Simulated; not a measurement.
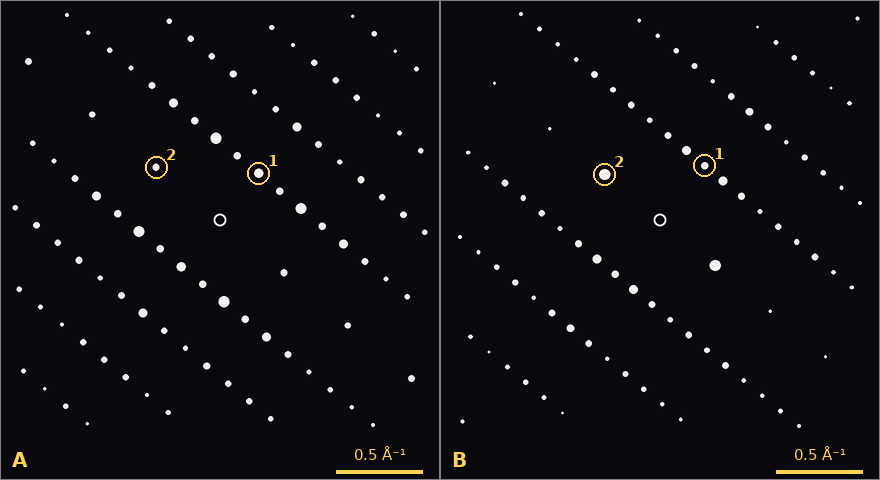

Kinematic electron diffraction patterns (200 kV, B = 0.5 Å², same scale) along [110] of the run's own cell, for the start and the end of one relaxation of ClF2 with DFT, PAW plane waves, r2scan. k mesh 6×6×4. The start is a generated model structure, and the relaxation ends in the nearest stationary point of its symmetry, not necessarily the ground state. Spot 1 is -1 1 0 and spot 2 is 0 0 3 in both.

Start structure:

```
CELL_PARAMETERS angstrom
2.81224 4.87095 0.00000
-2.81224 4.87095 0.00000
0.00000 0.00000 6.15679
ATOMIC_POSITIONS crystal
F 0.41640 0.85070 0.21312
F 0.73290 0.41640 0.54645
F 0.85070 0.73290 0.87979
F 0.26710 0.14930 0.78688
F 0.14930 0.58360 0.45355
F 0.58360 0.26710 0.12021
Cl 0.47000 0.53000 0.33330
Cl 0.00000 0.47000 0.66663
Cl 0.53000 0.00000 0.99997
```

Which pattern belongs to the start structure, and which to the relaxed one?

Answer. A is the start: its cell gives d(1) = 2.812 Å, d(2) = 2.052 Å and an angle of 90.0°. B is the relaxed structure, with d(1) = 2.420 Å (-14.0 %), d(2) = 2.376 Å (+15.8 %) and 90.0°.

Name reflections whose intensity changes strongly on relaxation.

Answer. 0 0 6 goes from 8 to 0.069 % of the strongest spot; 0 0 3 goes from 15 to 100 % of the strongest spot; 1 -1 2 goes from 100 to 17 % of the strongest spot.

What did the relaxation do to the structure and the energy?

Answer. The volume changed by -14.3 % to 16.06 Å³ an atom; with the mean shift removed, the atoms moved by up to 1.63 Å relative to the cell; the space group stayed P3_121 (No. 152); the free energy fell by 1400 meV an atom. Relaxed cell: a = 4.839 Å, b = 4.839 Å, c = 7.127 Å, α = 90.00°, β = 90.00°, γ = 60.00°.

Cost: the run behind this (9 atoms in its input) needed 9.6 min on 2 threads of Arm Neoverse V1, with a peak memory of 0.85 GiB. Launch command: `dft run input.yaml --threads 2 --pin off --max-ram 2560MiB --backend cpu --events-out ev --progress --plain --runs-dir out`. The host was shared, and the program was a development build.
